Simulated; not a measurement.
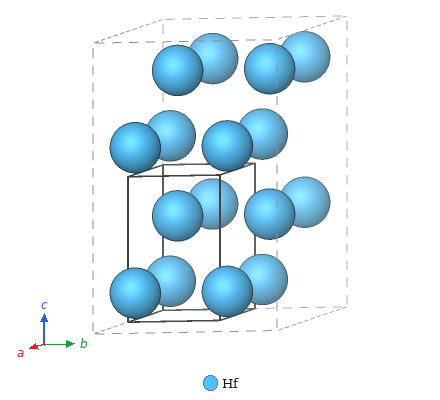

Hf (P6_3/mmc, No. 194): the end point of a relaxation with the program, DFT PBEsol, scalar-relativistic, plane waves, PAW.

```cif
data_structure
_symmetry_space_group_name_H-M 'P 1'
_symmetry_Int_Tables_number 1
_cell_length_a 3.1608
_cell_length_b 3.1608
_cell_length_c 4.9956
_cell_angle_alpha 90.000
_cell_angle_beta 90.000
_cell_angle_gamma 120.000
_cell_volume 43.22
loop_
_atom_site_label
_atom_site_type_symbol
_atom_site_fract_x
_atom_site_fract_y
_atom_site_fract_z
_atom_site_occupancy
Hf1 Hf 0.33333 0.66667 0.75000 1
Hf2 Hf 0.66667 0.33333 0.25000 1
```

**What will an iDPC-like image along [001] show? Simulated as the projected potential of neutral atoms (B = 0.8 Å²) blurred by a 0.70 Å probe, the thin-sample limit of integrated differential phase contrast. Shot noise and the speckle of an amorphous layer were added.**

The columns repeat on a hexagonal net with a repeat of 3.16 Å (plane group p6mm). All columns are alike (Hf). The shortest distance between visible columns is 1.82 Å in projection. Along the beam the structure repeats every 5.00 Å (by the cell; the image doesn't show it).

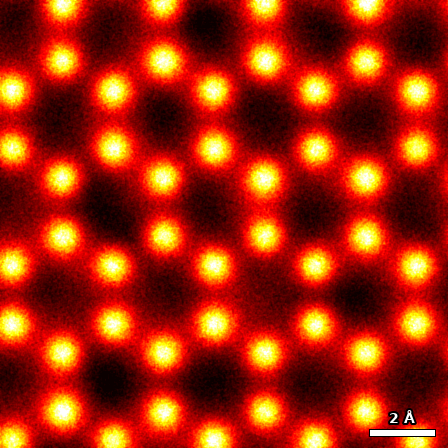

The simulated image.

Time and hardware: the PBEsol cell relaxation behind this (2 atoms in its input) needed 8.4 s of wall time on 4 threads (processor not recorded). The program was a development build.
